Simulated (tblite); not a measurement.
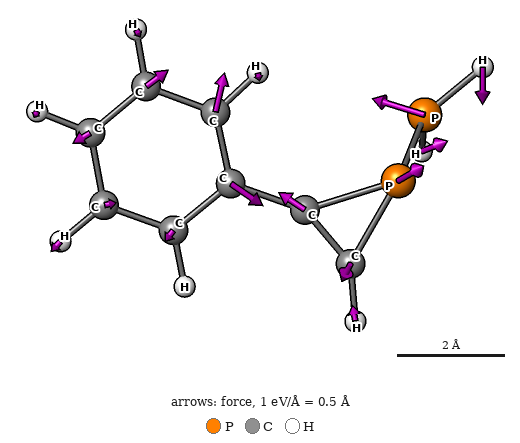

Starting geometry of C₈H₈P₂ with the computed forces as purple arrows. A ball-and-stick model, seen at a tilt.

Level of theory: tblite, GFN2-xTB geometry optimisation, gas phase. 

**Is this structure relaxed? If not, where do the atoms go?**

It isn't relaxed: the largest force vector, on a P atom, is 2.25 eV/Å. The final displacements have little in common with the starting forces (cosine between the two patterns 0.29). The largest move after the best rigid fit is that of an H atom, 1.44 Å. By element the largest moves are H 1.44 Å, P 0.60 Å, C 0.23 Å. Some distances before and after: C–C 1.479 → 1.427 Å, H–P 1.429 → 1.392 Å, C–P 1.803 → 1.837 Å, C–C 1.360 → 1.386 Å. Among the angles between lasting bonds that change: H–P–H 116.6° → 91.6°, P–P–H 115.2° → 92.8°, P–P–C 122.5° → 101.2°. The energy falls by 1.451 eV in 125 geometry steps.

Time and hardware: the GFN2-xTB geometry optimisation behind this (18 atoms in its input) took 1.2 s of wall time on one thread of Arm Neoverse V1, with a peak memory of 0.18 GiB. The host was shared with other jobs.
